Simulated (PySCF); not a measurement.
**Frequency calculation, with input and output: P$_{4}$**

P$_{4}$, computed with B3LYP/pcSseg-2 displacements along normal modes, gas phase (PySCF 2.14.0).

The input sets isotopic masses.

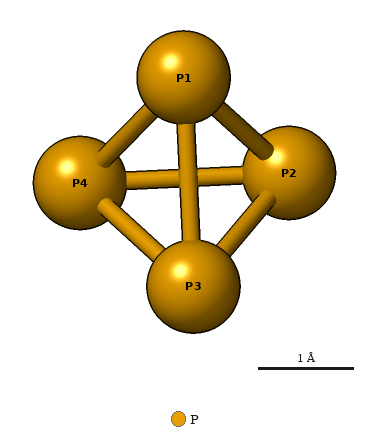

Fig. 1: The structure (ball-and-stick view, seen at a tilt; atoms are numbered from 1 in the order of the input). Bond lengths as drawn: P–P 2.20 Å.

## Input file
```
{"job": {"xc": "B3LYP", "basis": "pcSseg-2", "grid": 2, "temperatures": [250, 350], "kind": "vib", "mass_numbers": [31, 31, 31, 31]}, "charge": 0, "multiplicity": 1}
P      1.256601    -0.177111    -0.505560
P     -0.458095     1.203355    -0.427359
P     -0.797502    -0.972325    -0.483672
P      0.039932    -0.034828     1.325174
```

The first line tells a small driver script what to run in PySCF; the rest is the geometry in Å.

Machine: 1 CPU thread, shared host.

Launch command:
```bash
OMP_NUM_THREADS=1 python <driver script> task.json out
```

## Output
```
mode    cm-1    km/mol   phi_rrr   E(+)/cm-1  E(-)/cm-1
  1    368.56     0.00     -19.2      65.66      67.04
  2    368.72     0.00      11.8      66.80      65.95
  3    461.97     1.12      -2.8      83.08      83.28
  4    461.99     1.12       5.7      83.38      82.97
  5    462.09     1.12       7.2      83.44      82.93
  6    609.43     0.00     -85.5     106.67     112.83
```

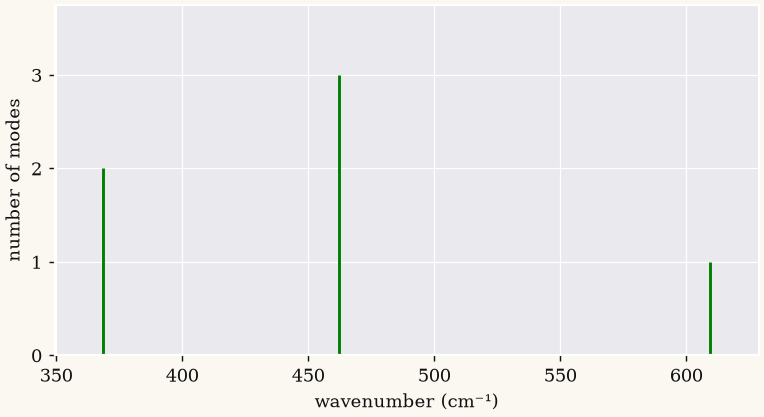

Fig. 2: Harmonic vibrational wavenumbers from the force constants; neighbouring modes closer than 3 cm⁻¹ are counted in one stick. 6 modes from 369 to 609 cm⁻¹, none imaginary.

## Key numbers

| quantity | value |
| --- | --- |
| outcome | converged |
| wavenumbers, lowest and highest | 369 and 609 cm⁻¹ |
| wall time | 1.9 min |
| peak memory | 0.71 GiB |

Hardware used: one thread of AMD EPYC 9R14. The machine was shared with other jobs.
